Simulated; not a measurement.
# Cl2FH3HfOSi: molecular dynamics, part 2 of 2

The plan is to follow the molecule's vibrations and see whether its bonds hold. The start is relaxed first. Runs: 166 steps of 0.25 fs at constant energy, with velocities drawn for 300 K; 166 steps of 0.25 fs at constant energy, with velocities drawn for 500 K; 166 steps of 0.5 fs at constant energy, with velocities drawn for 300 K.

RKS PBE/def2-SVP. Earlier steps stand in the parts before.

### Step 8. More of the same log: dynamics from the last frame of an earlier run

The log, continued (excerpt; [...] marks lines left out):

```text
md step    84: t =    21.00 fs  T =   178.8 K  F+E_penalty+E_count = -39018.92350532 eV  E_kin = 0.161763 eV  conserved = -39018.76174243 eV  (32 SCF iters)
[...]
md step   104: t =    26.00 fs  T =   197.6 K  F+E_penalty+E_count = -39018.94058051 eV  E_kin = 0.178808 eV  conserved = -39018.76177231 eV  (33 SCF iters)
[...]
md step   124: t =    31.00 fs  T =   299.6 K  F+E_penalty+E_count = -39019.03297498 eV  E_kin = 0.271114 eV  conserved = -39018.76186098 eV  (32 SCF iters)
[...]
md step   144: t =    36.00 fs  T =   247.7 K  F+E_penalty+E_count = -39018.98585979 eV  E_kin = 0.224104 eV  conserved = -39018.76175553 eV  (32 SCF iters)
[...]
md step   164: t =    41.00 fs  T =   245.1 K  F+E_penalty+E_count = -39018.98358482 eV  E_kin = 0.221813 eV  conserved = -39018.76177159 eV  (33 SCF iters)
[...]
Total energy: -39018.98244242 eV, -1433.9211567426 hartree
Atom 0 at    -0.066006     0.038305    -0.205009 Å, force     0.493334     1.244736     0.518776 eV/Å
Atom 1 at    -0.494072    -0.413057     1.640474 Å, force     0.115517     0.455335    -1.968025 eV/Å
Atom 2 at    -1.302976    -0.445806     3.051742 Å, force    -1.674287    -0.145370     2.590335 eV/Å
Atom 3 at    -2.637226    -1.248931     3.078831 Å, force     0.705397     0.325891    -0.412424 eV/Å
Atom 4 at    -0.407703    -1.086926     4.059361 Å, force     0.140078    -0.090017     0.102833 eV/Å
Atom 5 at    -1.689511     0.932280     3.617334 Å, force     0.260394    -0.307414    -0.488307 eV/Å
Atom 6 at     2.290448    -0.047933     0.015339 Å, force    -0.134262     0.081975    -0.318141 eV/Å
Atom 7 at    -1.031291     2.019243    -1.236815 Å, force     0.385167    -0.593064     0.564839 eV/Å
Atom 8 at    -0.739011    -1.322812    -1.289332 Å, force    -0.291339    -0.972072    -0.589886 eV/Å
Dipole moment:    -0.109326    -0.045364     0.192253 e Å
```

Run time: 4.5 min. Hardware: 4 threads of Arm Neoverse V2, shared host; peak memory 0.2 GiB.

### Step 9. The trajectory

The trajectory, every 7 steps (energies from step 0):

```csv
time (fs),T (K),potential energy change (meV/atom),total energy change (meV/atom)
0.0,500,0.0,0.00
1.8,469,3.1,0.00
3.5,397,10.4,0.01
5.2,354,14.7,0.01
7.0,360,14.1,0.01
8.8,360,14.1,0.00
10.5,330,17.1,0.01
12.2,303,19.8,0.01
14.0,307,19.4,0.01
15.8,314,18.7,0.00
17.5,272,22.9,0.00
19.2,203,29.9,0.01
21.0,179,32.3,0.01
22.8,200,30.2,0.00
24.5,207,29.5,0.00
26.2,197,30.5,0.01
28.0,212,29.0,0.01
29.8,265,23.7,0.01
31.5,307,19.4,0.00
33.2,294,20.7,0.00
35.0,257,24.5,0.01
36.8,249,25.3,0.01
38.5,257,24.4,0.00
40.2,250,25.1,0.01
41.5,244,25.8,0.01
```

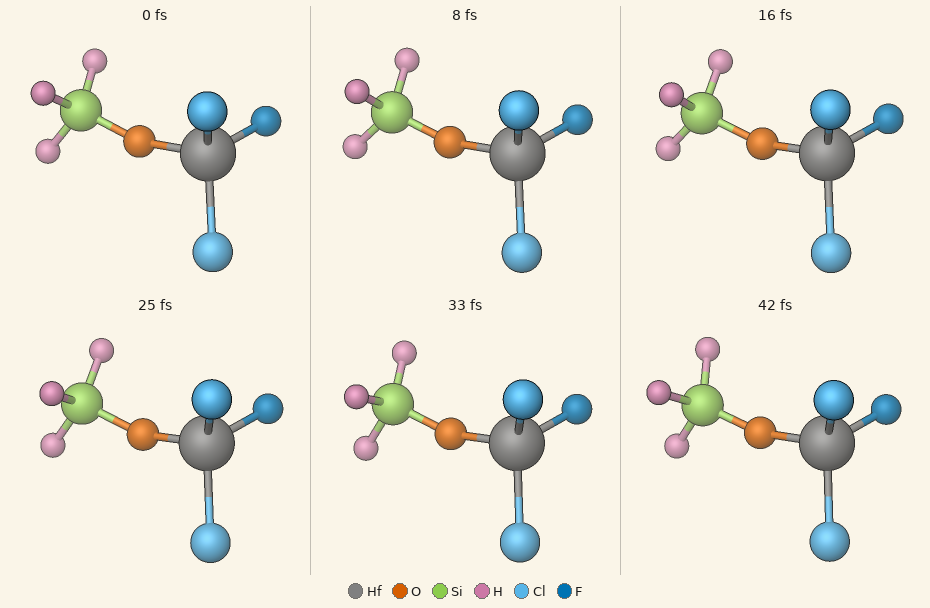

The system at six times, viewed from a chosen angle. Sticks join atoms within a bonding distance in each frame.

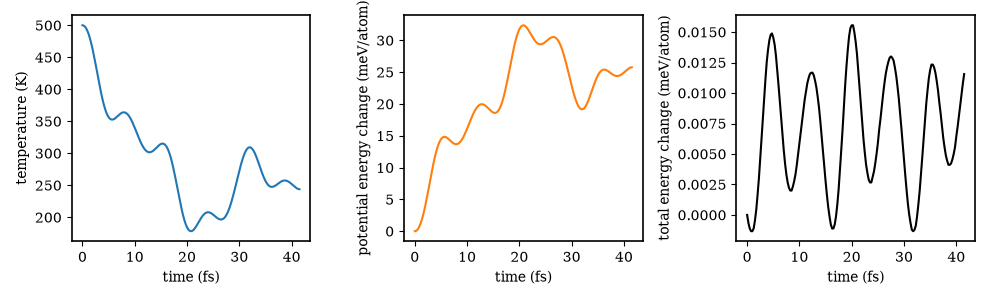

Time series of the run, each on its own scale.

### Step 10. Positions and forces

Extended XYZ, with forces in eV/Å:

```xyz
9
time_fs=5.2 T=354 dE=0.1322
Hf   -0.056    0.025   -0.217   -0.022   -0.178    0.692
O    -0.519   -0.399    1.655    0.845    0.591   -2.313
Si   -1.388   -0.379    3.039   -0.257   -0.709    1.958
H    -2.544   -1.258    2.893   -0.655   -0.551   -0.186
H    -0.624   -0.884    4.258    0.106    0.107   -0.427
H    -1.913    0.930    3.401   -0.148    0.974   -0.003
Cl    2.319   -0.016   -0.056   -0.388    0.086   -0.257
Cl   -1.030    2.050   -1.107    0.332   -0.586    0.373
F    -0.721   -1.437   -1.266    0.187    0.266    0.163
9
time_fs=10.5 T=330 dE=0.1543
Hf   -0.059    0.026   -0.208   -0.034   -0.209   -0.577
O    -0.498   -0.405    1.630    0.470    0.397   -1.029
Si   -1.360   -0.389    3.040   -2.342   -0.198    0.898
H    -2.620   -1.280    2.814    0.695    0.376    0.109
H    -0.671   -0.926    4.251    0.399    0.024   -0.091
H    -1.937    1.001    3.339    0.451   -0.326   -0.137
Cl    2.325   -0.023   -0.040   -0.507    0.093   -0.265
Cl   -1.041    2.065   -1.141    0.465   -0.848    0.554
F    -0.737   -1.440   -1.289    0.404    0.691    0.538
9
time_fs=15.5 T=315 dE=0.1675
Hf   -0.062    0.026   -0.201    0.209    0.045   -1.959
O    -0.472   -0.404    1.591   -0.415    0.064    1.050
Si   -1.351   -0.401    3.048   -1.075    0.406   -0.517
H    -2.570   -1.242    2.759    0.101   -0.042    0.159
H    -0.626   -0.958    4.217    0.350    0.014    0.072
H    -1.870    1.026    3.258    0.374   -0.421    0.113
Cl    2.328   -0.029   -0.026   -0.509    0.096   -0.270
Cl   -1.048    2.075   -1.169    0.506   -0.948    0.666
F    -0.748   -1.435   -1.304    0.459    0.785    0.685
9
time_fs=20.8 T=178 dE=0.2913
Hf   -0.064    0.027   -0.196    0.504    0.436   -2.870
O    -0.450   -0.402    1.565   -1.044   -0.248    2.306
Si   -1.350   -0.411    3.054    1.325   -0.391   -0.760
H    -2.512   -1.226    2.736   -0.741   -0.539    0.101
H    -0.504   -0.981    4.184   -0.229    0.203   -0.313
H    -1.719    0.988    3.206   -0.252    0.788    0.448
Cl    2.326   -0.034   -0.013   -0.465    0.097   -0.280
Cl   -1.053    2.078   -1.193    0.508   -0.971    0.733
F    -0.752   -1.419   -1.311    0.394    0.626    0.636
9
time_fs=26.0 T=198 dE=0.2737
Hf   -0.066    0.028   -0.195    0.578    0.746   -2.455
O    -0.446   -0.404    1.576   -1.078   -0.255    1.747
Si   -1.341   -0.423    3.052   -0.134    0.305   -1.029
H    -2.585   -1.304    2.753    0.586    0.544    0.423
H    -0.424   -0.964    4.092   -0.083   -0.126    0.217
H    -1.613    1.073    3.257   -0.208   -0.623    0.220
Cl    2.322   -0.038   -0.002   -0.436    0.094   -0.300
Cl   -1.053    2.073   -1.212    0.519   -0.982    0.758
F    -0.751   -1.394   -1.309    0.257    0.297    0.417
9
time_fs=31.0 T=300 dE=0.1813
Hf   -0.067    0.030   -0.197    0.508    0.944   -1.074
O    -0.457   -0.409    1.611   -0.497    0.031   -0.316
Si   -1.331   -0.432    3.042    0.220    0.627    0.437
H    -2.558   -1.282    2.858   -0.018    0.140    0.119
H    -0.373   -0.972    4.046   -0.104   -0.212    0.306
H    -1.569    1.046    3.361   -0.291   -0.518    0.030
Cl    2.314   -0.042    0.006   -0.407    0.089   -0.321
Cl   -1.050    2.062   -1.226    0.521   -0.957    0.743
F    -0.747   -1.367   -1.302    0.067   -0.144    0.076
9
time_fs=36.2 T=247 dE=0.2286
Hf   -0.067    0.033   -0.201    0.478    1.158    0.156
O    -0.477   -0.414    1.643    0.206    0.342   -2.240
Si   -1.318   -0.437    3.036    0.558   -0.513    2.323
H    -2.546   -1.233    2.998   -0.595   -0.376   -0.229
H    -0.354   -1.026    4.061   -0.350    0.012   -0.135
H    -1.597    0.924    3.488   -0.310    0.776    0.094
Cl    2.304   -0.045    0.012   -0.325    0.085   -0.330
Cl   -1.042    2.044   -1.234    0.486   -0.845    0.684
F    -0.742   -1.341   -1.293   -0.149   -0.639   -0.322
9
time_fs=41.5 T=244 dE=0.2319
Hf   -0.066    0.038   -0.205    0.493    1.245    0.519
O    -0.494   -0.413    1.641    0.116    0.455   -1.968
Si   -1.303   -0.446    3.052   -1.674   -0.145    2.590
H    -2.637   -1.249    3.079    0.705    0.326   -0.412
H    -0.408   -1.087    4.059    0.140   -0.090    0.103
H    -1.690    0.932    3.617    0.260   -0.307   -0.488
Cl    2.290   -0.048    0.015   -0.134    0.082   -0.318
Cl   -1.031    2.019   -1.237    0.385   -0.593    0.565
F    -0.739   -1.323   -1.289   -0.291   -0.972   -0.590
```

Reading of run 2. The temperature starts at 500 K and averages 241 K in the second half, where it ranges from 178 to 309 K. The total energy strays from its start by at most 0.02 meV/atom, under 0.1 % of the mean kinetic energy, so a step of 0.25 fs is short enough over this time. The bonding pattern survives the run.

### Step 11. Run 3

166 steps of 0.5 fs at constant energy, with velocities drawn for 300 K, from the relaxed start.

input.yaml

```yaml
crystal:
  periodic: [false, false, false]
  atoms:
    - { symbol: Hf, position_ang: [-0.063663, 0.015891, -0.211195] }
    - { symbol: O, position_ang: [-0.754644, -0.219794, 1.56891] }
    - { symbol: Si, position_ang: [-1.379286, -0.438387, 3.126568] }
    - { symbol: H, position_ang: [-2.566054, -1.354894, 3.049421] }
    - { symbol: H, position_ang: [-0.31394, -1.045148, 3.992982] }
    - { symbol: H, position_ang: [-1.792122, 0.897264, 3.673653] }
    - { symbol: Cl, position_ang: [2.296129, 0.042291, -0.122775] }
    - { symbol: Cl, position_ang: [-0.917501, 2.027933, -1.105518] }
    - { symbol: F, position_ang: [-0.655019, -1.465256, -1.266746] }
basis:
  gaussian: { orbitals: def2-SVP }
hamiltonian:
  xc: pbe
md:
  timestep: 0.5
  n_steps: 166
  ensemble: nve
  temperature: 300.0
  initial_velocities: maxwell_boltzmann
  seed: 152758
```

Command:

```
$ dft run input.yaml --threads 4 --pin off --max-ram 5120MiB --backend cpu --events-out ev --progress --plain --runs-dir out
```

Output (excerpt; [...] marks lines left out):

```text
Warning: RAYON_NUM_THREADS=4 ignored (pool sized by the plan → 4); use --threads N
[...]
[... 1 set-up line as earlier in the session ...]
[...]
1365 factors; their error is unknown
[...]
mean field -39019.36072969 eV, -1433.9350585435 hartree, gradient 3.4e-5 eV, S^2 0.000000; 0 other end points of the search recorded, 0 dependent functions left out
[...]
reference -39019.36080389 eV, -1433.9350612703 hartree; 40, 40 occupied and 89, 89 virtual orbitals, 1365 factors
md step     0: t =     0.00 fs  T =   300.0 K  F+E_penalty+E_count = -39019.36072969 eV  E_kin = 0.271446 eV  conserved = -39019.08928369 eV  (30 SCF iters)
[...]
md step    21: t =    10.50 fs  T =   149.8 K  F+E_penalty+E_count = -39019.22418628 eV  E_kin = 0.135516 eV  conserved = -39019.08867013 eV  (32 SCF iters)
[...]
md step    42: t =    21.00 fs  T =   177.3 K  F+E_penalty+E_count = -39019.24911985 eV  E_kin = 0.160428 eV  conserved = -39019.08869158 eV  (33 SCF iters)
[...]
md step    63: t =    31.50 fs  T =   189.5 K  F+E_penalty+E_count = -39019.26048810 eV  E_kin = 0.171424 eV  conserved = -39019.08906436 eV  (33 SCF iters)
[...]
md step    82: t =    41.00 fs  T =   125.9 K  F+E_penalty+E_count = -39019.20266156 eV  E_kin = 0.113904 eV  conserved = -39019.08875735 eV  (32 SCF iters)
md step    83: t =    41.50 fs  T =   110.4 K  F+E_penalty+E_count = -39019.18847693 eV  E_kin = 0.099915 eV  conserved = -39019.08856171 eV  (32 SCF iters)
```

### Step 12. The output, continued: dynamics from the start

Output, continued (excerpt; [...] marks lines left out):

```text
md step    84: t =    42.00 fs  T =   100.3 K  F+E_penalty+E_count = -39019.17912547 eV  E_kin = 0.090710 eV  conserved = -39019.08841544 eV  (32 SCF iters)
[...]
md step   104: t =    52.00 fs  T =   168.8 K  F+E_penalty+E_count = -39019.24147343 eV  E_kin = 0.152698 eV  conserved = -39019.08877522 eV  (33 SCF iters)
[...]
md step   124: t =    62.00 fs  T =   132.1 K  F+E_penalty+E_count = -39019.20860974 eV  E_kin = 0.119513 eV  conserved = -39019.08909630 eV  (33 SCF iters)
[...]
md step   144: t =    72.00 fs  T =   139.9 K  F+E_penalty+E_count = -39019.21534862 eV  E_kin = 0.126619 eV  conserved = -39019.08873008 eV  (32 SCF iters)
[...]
md step   164: t =    82.00 fs  T =   110.4 K  F+E_penalty+E_count = -39019.18848707 eV  E_kin = 0.099858 eV  conserved = -39019.08862940 eV  (33 SCF iters)
[...]
Total energy: -39019.21030367 eV, -1433.9295304892 hartree
Atom 0 at    -0.069867     0.057004    -0.206341 Å, force     0.033065     0.277772    -0.190678 eV/Å
Atom 1 at    -0.788062    -0.010380     1.556927 Å, force     0.029401     0.287530     0.421344 eV/Å
Atom 2 at    -1.335387    -0.605713     3.033457 Å, force    -0.249563     0.232259     0.887480 eV/Å
Atom 3 at    -2.726036    -1.114944     2.772489 Å, force     0.078005    -0.152913     0.095079 eV/Å
Atom 4 at    -0.343922    -1.671241     3.434214 Å, force    -0.218951     0.023858     0.058477 eV/Å
Atom 5 at    -1.455907     0.439964     4.197081 Å, force     0.238806    -0.467804    -0.896074 eV/Å
Atom 6 at     2.267443    -0.042656    -0.131322 Å, force     0.334493     0.090633     0.056599 eV/Å
Atom 7 at    -0.920916     2.040455    -1.186902 Å, force     0.004169    -0.064185    -0.126948 eV/Å
Atom 8 at    -0.581345    -1.600612    -0.980233 Å, force    -0.249425    -0.227150    -0.305279 eV/Å
Dipole moment:    -0.160799    -0.090292     0.342866 e Å
```

It took 4.5 min on 4 threads of Arm Neoverse V2, shared host; peak memory 0.2 GiB.

### Step 13. The trajectory

One step in 9; energies are changes from step 0:

```csv
time (fs),T (K),potential energy change (meV/atom),total energy change (meV/atom)
0.0,300,0.0,0.00
4.5,184,11.7,0.08
9.0,200,10.1,0.02
13.5,172,12.9,0.05
18.0,176,12.5,0.07
22.5,213,8.8,0.03
27.0,139,16.3,0.10
31.5,189,11.1,0.02
36.0,127,17.5,0.07
40.5,143,15.8,0.04
45.0,176,12.5,0.02
49.5,141,16.1,0.08
54.0,205,9.5,0.01
58.5,85,21.8,0.09
63.0,111,19.0,0.05
67.5,123,17.8,0.06
72.0,140,16.2,0.06
76.5,176,12.5,0.01
81.0,98,20.4,0.08
83.0,134,16.7,0.05
```

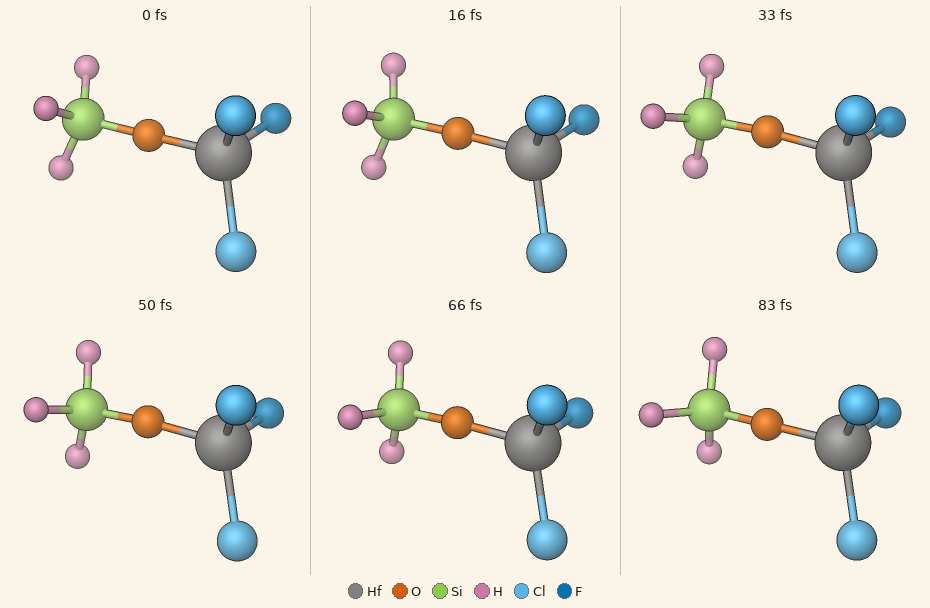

Six frames of the run, seen from a chosen angle. Sticks join atoms within a bonding distance in each frame.

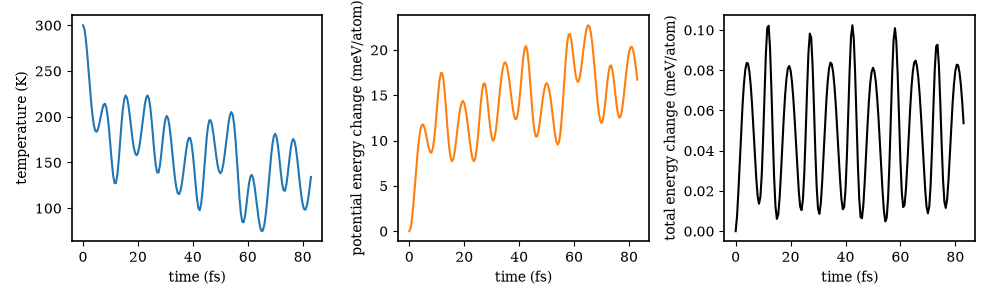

Traces against time; each panel has its own scale.

### Step 14. Snapshots as a file

Extended XYZ, with forces in eV/Å:

```xyz
9
time_fs=10.5 T=150 dE=0.1365
Hf   -0.067    0.025   -0.214    0.256   -0.574   -0.539
O    -0.782   -0.159    1.546   -0.309   -0.566    0.982
Si   -1.379   -0.477    3.135   -0.139   -0.412   -0.962
H    -2.675   -1.278    3.151    0.444   -0.043   -0.250
H    -0.342   -1.086    4.010    0.215   -0.242   -0.066
H    -1.720    0.818    3.646   -0.267    1.215    0.579
Cl    2.317    0.025   -0.128   -0.323    0.027    0.021
Cl   -0.919    2.035   -1.104   -0.021    0.039   -0.070
F    -0.638   -1.526   -1.228    0.144    0.557    0.304
9
time_fs=21.0 T=177 dE=0.1116
Hf   -0.068    0.032   -0.220    0.072   -0.619    0.617
O    -0.825   -0.131    1.573    0.397   -0.133   -0.724
Si   -1.379   -0.496    3.128    0.199    1.179    0.443
H    -2.603   -1.345    3.036   -0.162   -0.016    0.006
H    -0.301   -1.250    3.881   -0.157    0.146   -0.087
H    -1.660    0.911    3.796    0.110   -1.141   -0.331
Cl    2.329    0.009   -0.132   -0.544    0.055    0.009
Cl   -0.921    2.043   -1.105   -0.001   -0.013   -0.114
F    -0.615   -1.558   -1.173    0.087    0.541    0.180
9
time_fs=31.0 T=198 dE=0.0923
Hf   -0.069    0.034   -0.222    0.232    0.053    1.046
O    -0.845   -0.111    1.564    0.432    0.323   -0.656
Si   -1.375   -0.501    3.120    0.273   -0.370   -0.031
H    -2.571   -1.372    2.930   -0.304    0.058    0.133
H    -0.301   -1.361    3.729    0.011    0.120    0.142
H    -1.640    0.709    3.988    0.006   -0.111   -0.258
Cl    2.325   -0.005   -0.136   -0.492    0.071    0.019
Cl   -0.924    2.050   -1.109    0.005   -0.051   -0.144
F    -0.588   -1.563   -1.114   -0.162   -0.093   -0.251
9
time_fs=41.5 T=110 dE=0.1723
Hf   -0.068    0.038   -0.219    0.471    0.610    0.249
O    -0.842   -0.076    1.524   -0.196   -0.035    1.126
Si   -1.364   -0.524    3.104   -0.199   -1.342   -1.530
H    -2.681   -1.281    2.941    0.413    0.099    0.010
H    -0.297   -1.381    3.691    0.125   -0.181    0.060
H    -1.630    0.546    4.011   -0.113    1.379    0.659
Cl    2.308   -0.018   -0.140   -0.191    0.076    0.061
Cl   -0.926    2.056   -1.118    0.012   -0.083   -0.152
F    -0.569   -1.573   -1.064   -0.323   -0.523   -0.483
9
time_fs=52.0 T=169 dE=0.1193
Hf   -0.066    0.044   -0.214   -0.211    0.073    0.077
O    -0.846   -0.042    1.540    0.186   -0.218    0.007
Si   -1.354   -0.559    3.068   -0.010    1.233    0.772
H    -2.688   -1.226    2.951   -0.011   -0.158   -0.032
H    -0.295   -1.452    3.669   -0.172    0.034   -0.079
H    -1.528    0.742    3.948    0.151   -0.974   -0.550
Cl    2.284   -0.028   -0.142    0.140    0.086    0.082
Cl   -0.927    2.060   -1.130    0.065   -0.176   -0.117
F    -0.566   -1.607   -1.039   -0.138    0.098   -0.161
9
time_fs=62.0 T=132 dE=0.1521
Hf   -0.064    0.051   -0.209   -0.752   -0.522   -0.112
O    -0.839   -0.022    1.556    0.490   -0.148   -1.034
Si   -1.347   -0.575    3.041    0.212    0.444    0.869
H    -2.652   -1.277    2.934   -0.325    0.009   -0.033
H    -0.363   -1.559    3.618    0.035    0.092   -0.019
H    -1.377    0.723    3.829   -0.207   -0.459    0.201
Cl    2.266   -0.035   -0.141    0.421    0.095    0.094
Cl   -0.927    2.058   -1.146    0.087   -0.201   -0.090
F    -0.571   -1.635   -1.024    0.039    0.690    0.124
9
time_fs=72.5 T=127 dE=0.1569
Hf   -0.066    0.055   -0.205   -0.292   -0.367   -1.127
O    -0.807   -0.011    1.528   -0.309   -0.192    1.134
Si   -1.339   -0.587    3.036   -0.427   -1.179   -0.874
H    -2.710   -1.241    2.889    0.342    0.230   -0.057
H    -0.388   -1.614    3.546    0.195   -0.134   -0.008
H    -1.404    0.497    3.962   -0.082    1.175    0.886
Cl    2.259   -0.040   -0.138    0.557    0.092    0.104
Cl   -0.925    2.051   -1.165    0.044   -0.119   -0.101
F    -0.575   -1.630   -1.002   -0.028    0.493    0.043
9
time_fs=83.0 T=134 dE=0.1505
Hf   -0.070    0.057   -0.206    0.033    0.278   -0.191
O    -0.788   -0.010    1.557    0.029    0.287    0.421
Si   -1.335   -0.606    3.034   -0.250    0.232    0.887
H    -2.726   -1.115    2.772    0.078   -0.153    0.095
H    -0.344   -1.671    3.434   -0.219    0.024    0.059
H    -1.456    0.440    4.197    0.239   -0.468   -0.896
Cl    2.267   -0.043   -0.131    0.335    0.091    0.057
Cl   -0.921    2.041   -1.187    0.004   -0.064   -0.127
F    -0.581   -1.601   -0.980   -0.249   -0.227   -0.305
```

On run 3: The temperature starts at 300 K and averages 138 K in the second half, where it ranges from 75 to 205 K; a mean near half the start is what vibrations about a minimum give, since they share energy equally between motion and strain. The total energy strays from its start by at most 0.10 meV/atom, 0.6 % of the mean kinetic energy, so a step of 0.5 fs is short enough over this time. No bond forms or breaks.

### Step 15. Results

This closing draws on all 2 parts.

| quantity | value |
| --- | --- |
| relaxation of the start | 10 moves, 0.850 eV lower |
| run 1: length | 166 steps of 0.25 fs |
| run 1: temperature, first and last step | 300 and 138 K |
| run 1: temperature, second half | mean 137 K, from 98 to 176 K |
| run 1: potential energy, second half | +16 meV/atom from this run's first step |
| run 1: largest change of the total energy | 0.01 meV/atom |
| run 1: bonds formed or broken | 0 |
| run 2: length | 166 steps of 0.25 fs |
| run 2: temperature, first and last step | 500 and 244 K |
| run 2: temperature, second half | mean 241 K, from 178 to 309 K |
| run 2: potential energy, second half | +26 meV/atom from this run's first step |
| run 2: largest change of the total energy | 0.02 meV/atom |
| run 2: bonds formed or broken | 0 |
| run 3: length | 166 steps of 0.5 fs |
| run 3: temperature, first and last step | 300 and 134 K |
| run 3: temperature, second half | mean 138 K, from 75 to 205 K |
| run 3: potential energy, second half | +16 meV/atom from this run's first step |
| run 3: largest change of the total energy | 0.10 meV/atom |
| run 3: bonds formed or broken | 0 |

What this shows: Mean temperatures of the second halves: 137 K, 241 K, 138 K. No bond formed or broke in any run. A run of 83 fs with 9 atoms shows the motion but fixes no equilibrium value. The nuclei move classically, without zero-point motion, which matters most for hydrogen.
